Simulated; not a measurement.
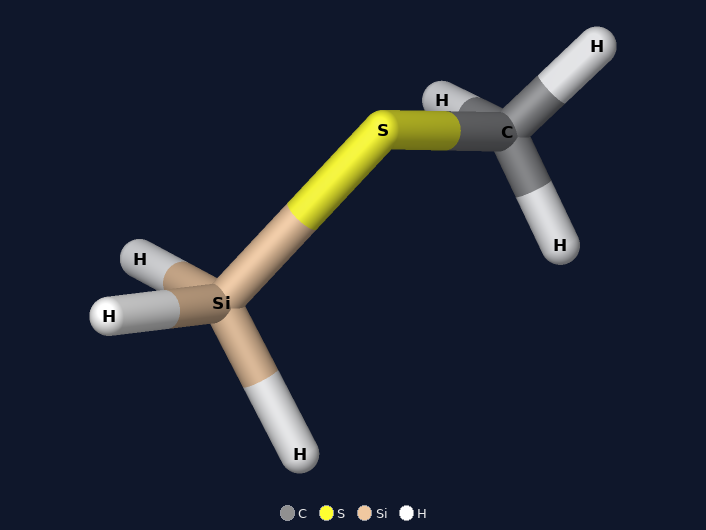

The structure as it stands in the input.

Input:

```yaml
crystal:
  periodic: [false, false, false]
  atoms:
    - {symbol: C, position_ang: [-0.689302, 1.018261, -0.888089]}
    - {symbol: S, position_ang: [1.021467, 0.429146, -0.730313]}
    - {symbol: Si, position_ang: [0.748583, -0.986597, 0.829700]}
    - {symbol: H, position_ang: [-1.359333, 0.206856, -1.172293]}
    - {symbol: H, position_ang: [-0.691676, 1.769919, -1.676857]}
    - {symbol: H, position_ang: [-1.033246, 1.478296, 0.038273]}
    - {symbol: H, position_ang: [2.081281, -1.581821, 1.092742]}
    - {symbol: H, position_ang: [-0.216046, -2.046390, 0.428823]}
    - {symbol: H, position_ang: [0.226870, -0.333868, 2.061015]}
basis:
  gaussian: {orbitals: def2-SVP}
hamiltonian: {xc: {name: BLYP}}
md: {timestep: 0.5 fs, n_steps: 30, ensemble: nvt_nose_hoover, temperature: 300, initial_velocities: maxwell_boltzmann, seed: 239}
```

It was started with:

```sh
dft run in.yaml --threads 4 --pin off --events-out ev --progress --plain --max-ram 10444MiB
```

What the program printed (its end):

```
mean field -19840.11473619 eV, -729.1107684422 hartree, gradient 1.3e-5 eV, S^2 0.000000; 1 other end points of the search recorded, 0 dependent functions left out
the calculation of the forces begins
reference -19840.11505645 eV, -729.1107802116 hartree; 21, 21 occupied and 59, 59 virtual orbitals, 907 factors
md step    30: t =    15.00 fs  T =   251.0 K  F+E_penalty+E_count = -19840.11473619 eV  E_kin = 0.227095 eV  conserved = -19839.88880471 eV  (27 SCF iters)
Total energy: -19840.11505645 eV, -729.1107802116 hartree
Atom 0 at    -0.700911     1.025532    -0.844392 Å, force    -0.519125     0.328659    -1.310441 eV/Å
Atom 1 at     1.039460     0.439529    -0.774175 Å, force     0.251726    -0.382217     0.186187 eV/Å
Atom 2 at     0.742374    -1.005571     0.848234 Å, force    -0.246844     0.148931    -0.092101 eV/Å
Atom 3 at    -1.368993     0.259248    -1.324883 Å, force     0.195093     0.287705     0.491961 eV/Å
Atom 4 at    -0.750714     1.924753    -1.515289 Å, force     0.282727    -0.365302     0.157571 eV/Å
Atom 5 at    -1.070164     1.376022     0.121674 Å, force    -0.228727    -0.155398     0.535663 eV/Å
Atom 6 at     2.026751    -1.493815     1.396869 Å, force     0.399462    -0.016629    -0.061564 eV/Å
Atom 7 at    -0.111697    -2.205723     0.546358 Å, force     0.024486     0.021281    -0.242643 eV/Å
Atom 8 at     0.021694    -0.255723     1.904952 Å, force    -0.158798     0.132969     0.335366 eV/Å
Dipole moment:    -0.238637     0.032477     0.025768 e Å
```

The calculation finished and met its thresholds.

Time and hardware: the run behind this (9 atoms in its input) needed 16 s on 4 threads of Arm Neoverse V2. The host was shared, so the time is rough. The program was a development build.
